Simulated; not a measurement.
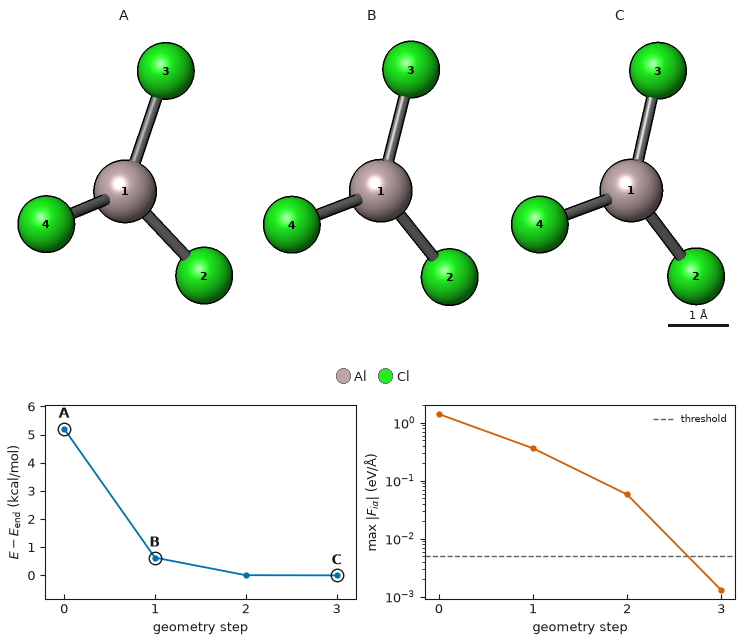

Frames of a relaxation of AlCl₃, marked on the history of the run. Style: ball-and-stick. Shown from a free direction.

The calculation used RKS PBE0-D4/def2-TZVP.

The input:
```yaml
crystal:
  periodic: [false, false, false]
  atoms:
    - {symbol: Al, position_ang: [-0.868458, -0.556187, -0.177965]}
    - {symbol: Cl, position_ang: [-2.251475, 0.333129, -1.453782]}
    - {symbol: Cl, position_ang: [0.693039, -1.658052, -1.114179]}
    - {symbol: Cl, position_ang: [-1.483895, -1.230087, 1.715307]}
basis:
  gaussian: {orbitals: def2-TZVP}
hamiltonian: {xc: pbe0, dispersion: d4}
relax: {f_tol: 0.005, max_steps: 200}
```

Launched with:
```bash
dft run in.yaml --threads 8 --pin off --events-out ev --progress --plain --max-ram 19148MiB
```

**What happens along the run?**

The atom that moves furthest after the best rigid fit is Al1 (0.26 Å). By element the largest moves are Al 0.26 Å, Cl 0.09 Å. Near-neighbour distances that change, for instance: Al1–Cl3 2.128 → 2.069 Å, Al1–Cl4 2.102 → 2.069 Å, Al1–Cl2 2.081 → 2.069 Å. Bond angles that change, for instance: Cl2–Al1–Cl3 116.1° → 120.0°. After 3 geometry steps the energy has fallen by 5.21 kcal/mol. Largest force component: 1.4 eV/Å at the start, 0.0013 eV/Å at the end. Cost: 9.1 s on 8 threads of Intel Xeon @ 2.50GHz (shared host). From step 0 to 1: Al1 moves most (0.19 Å), energy −4.58 kcal/mol. From step 1 to 3: Al1 moves most (0.07 Å), energy −0.63 kcal/mol.
